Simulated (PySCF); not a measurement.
## Geometry relaxation of HF

System: HF.
Method: RKS PBE0-D4/def2-TZVP, density fitting (PySCF 2.14.0).

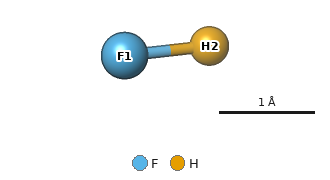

Figure 1. The structure as given in the input (ball-and-stick view, seen at a tilt; atoms are numbered from 1 in the order of the input). Bond lengths as drawn: F–H 0.95 Å.

**The input**
```python
import json, numpy as np
from pyscf import gto, scf, dft, mp, cc
EV, BOHR = 27.211386245988, 0.529177210903
mol = gto.M(atom="""
F 1.579638 -0.249493 0.338468
H 1.482827 -0.137032 -0.601271
""", basis="def2-tzvp", charge=0, spin=0, max_memory=7225, verbose=0)
def mean_field(mol, dm=None):
    mf = dft.RKS(mol, xc="pbe0").density_fit()
    mf.conv_tol = 1e-9; mf.grids.level = 4
    mf.kernel(dm0=dm)
    if not mf.converged: mf = mf.newton().run(mf.mo_coeff, mf.mo_occ)
    assert mf.converged
    return mf
def d4(mol):
    from pyscf.dispersion.dftd4 import DFTD4Dispersion
    real = gto.M(atom=[(mol.atom_pure_symbol(i), mol.atom_coord(i)) for i in range(2)], unit='B', charge=mol.charge, spin=None, basis='def2-svp', verbose=0)
    r = DFTD4Dispersion(real, xc="pbe0", atm=True).get_dispersion(grad=True); return r["energy"], r["gradient"]
def energy_and_gradient(mol, dm=None):
    mf = mean_field(mol, dm); e, g = d4(mol)
    return mf, (mf.e_tot + e) * EV, (mf.nuc_grad_method().kernel()[:2] + g) * EV / BOHR
out = {}
# rational-function steps on a BFGS-updated Hessian; the first Hessian (eV/A^2) comes from GFN2-xTB
H = np.load("h0.npy"); x = mol.atom_coords(unit="A").ravel(); dm = old = None; trust = 0.2; steps = []
for it in range(90):
    mol.set_geom_(x.reshape(-1, 3), unit="A"); mf, e, g = energy_and_gradient(mol, dm); g = g.ravel(); dm = mf.make_rdm1()
    print(f"relax step {it + 1}: E = {e:.6f} eV, largest force component {abs(g).max():.4f} eV/A", flush=True); steps.append([e, x.reshape(-1, 3).tolist(), (-g).reshape(-1, 3).tolist()])
    if abs(g).max() < 0.008: out['converged'] = True; break
    if old is not None:
        s, z = x - old[0], g - old[1]
        if s @ z > 1e-8: H = H + np.outer(z, z) / (s @ z) - np.outer(H @ s, H @ s) / (s @ H @ s)
        trust = max(0.03, trust / 2) if e > old[2] + 1e-4 else min(0.35, trust * 1.3)
    w, V = np.linalg.eigh(H); w = np.maximum(abs(w), 0.08); f = V.T @ g; M = np.diag(np.append(w, 0.0)); M[-1, :-1] = M[:-1, -1] = f
    dx = V @ (-f / (w - np.linalg.eigvalsh(M)[0])); big = np.linalg.norm(dx.reshape(-1, 3), axis=1).max(); dx *= min(1, trust / big)
    old = (x, g, e); x = x + dx
out.update(energy=e, forces=steps[-1][2], positions=steps[-1][1], steps=steps)
out['s2'] = mf.spin_square()[0]; out['nelec'] = mol.nelec
print(f"Total energy {out['energy']:.6f} eV, <S^2> {out['s2']:.4f}")
json.dump(out, open("out.json", "w"), default=float)
```

Launch command:
```bash
OMP_NUM_THREADS=4 python run.py
```

**Log**
```
relax step 1: E = -2731.776179 eV, largest force component 1.6802 eV/A
relax step 2: E = -2731.801057 eV, largest force component 0.5899 eV/A
relax step 3: E = -2731.803825 eV, largest force component 0.0664 eV/A
relax step 4: E = -2731.803863 eV, largest force component 0.0023 eV/A
```

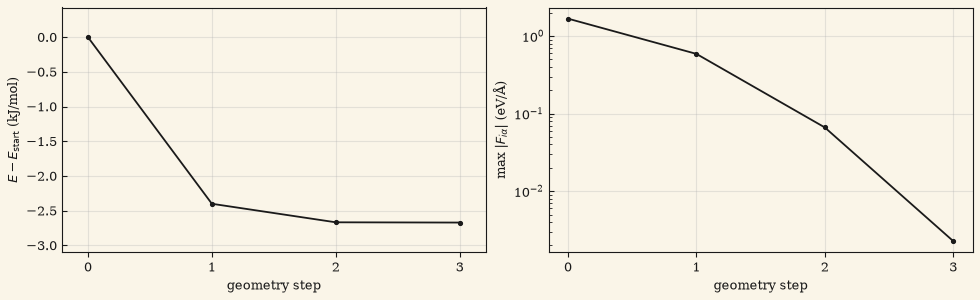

Figure 2. Progress of the relaxation, step by step (the first geometry is step 0 here and step 1 in the log).

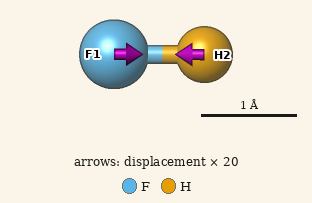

Figure 3. The starting structure with the displacements as pink arrows, magnified 20 times (ball-and-stick view, seen at a tilt). The two geometries are laid on each other by the best rigid fit. After 3 geometry steps the energy has fallen by 2.67 kJ/mol. Largest force component: 1.7 eV/Å at the start, 0.0023 eV/Å at the end. The largest moves after the best rigid fit, 0.016 Å, are those of F1 and H2. By element the largest moves are H 0.016 Å, F 0.016 Å. Distances before and after: F1–H2 0.951 → 0.920 Å. (Atoms are counted from 1 in the order of the input.)

```
Total energy -2731.803863 eV, <S^2> 0.0000
```

**Trajectory as extended XYZ (Å, eV, eV/Å), 4 frames, from step=1 to step=4**
```
2
Properties=species:S:1:pos:R:3:forces:R:3 step=1 energy=-2731.77618
F     1.5796   -0.2495    0.3385   -0.1731   0.2011  -1.6802
H     1.4828   -0.1370   -0.6013    0.1731  -0.2011   1.6802
2
Properties=species:S:1:pos:R:3:forces:R:3 step=2 energy=-2731.80106
F     1.5776   -0.2471    0.3183    0.0608  -0.0706   0.5899
H     1.4850   -0.1395   -0.5811   -0.0608   0.0706  -0.5899
2
Properties=species:S:1:pos:R:3:forces:R:3 step=3 energy=-2731.80382
F     1.5782   -0.2477    0.3235   -0.0068   0.0079  -0.0664
H     1.4845   -0.1388   -0.5864    0.0068  -0.0079   0.0664
2
Properties=species:S:1:pos:R:3:forces:R:3 step=4 energy=-2731.80386
F     1.5782   -0.2477    0.3230   -0.0002   0.0003  -0.0023
H     1.4846   -0.1389   -0.5858    0.0002  -0.0003   0.0023
```

**Summary**

- outcome: converged
- total energy: −2731.8039 eV
- largest force (length of the vector) at the end: 0.002 eV/Å
- hardware: 4 threads of AMD EPYC, 31 GiB of memory available, shared host
- wall time: 1.3 s (CPU time 3.5 s)
- peak memory: 0.32 GiB
